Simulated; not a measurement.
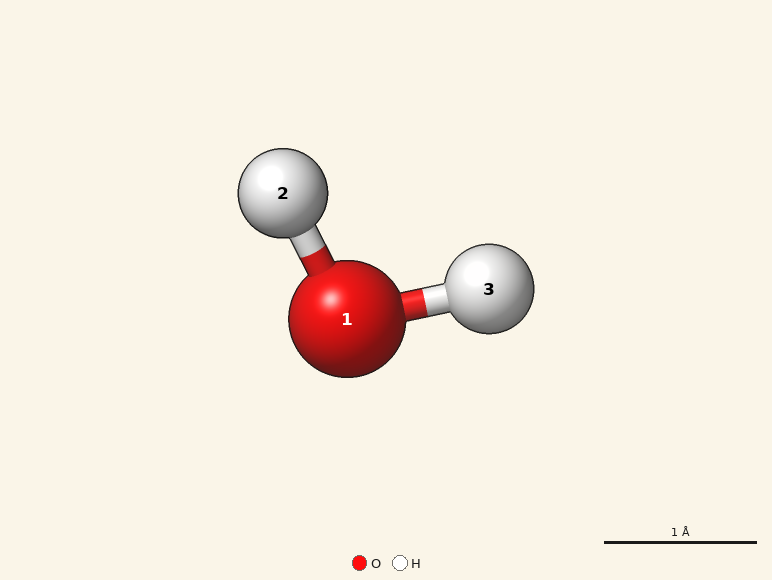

The view is orthographic, and the bar gives the scale. Computed geometry: PBE0-D4/def2-TZVP optimisation.

Give an XYZ file in the frame of the picture: x to the right, y up, z towards the viewer, origin at the mean of the atomic positions.

```xyz
3
H2O
O   -0.17  -0.34  -0.07
H   -0.60   0.49   0.15
H    0.77  -0.14  -0.09
```

The PBE0-D4/def2-TZVP relaxation behind this (3 atoms in its input) needed 4 s of wall time on 4 threads of AMD EPYC. The host was shared with other jobs. The program was a development build.
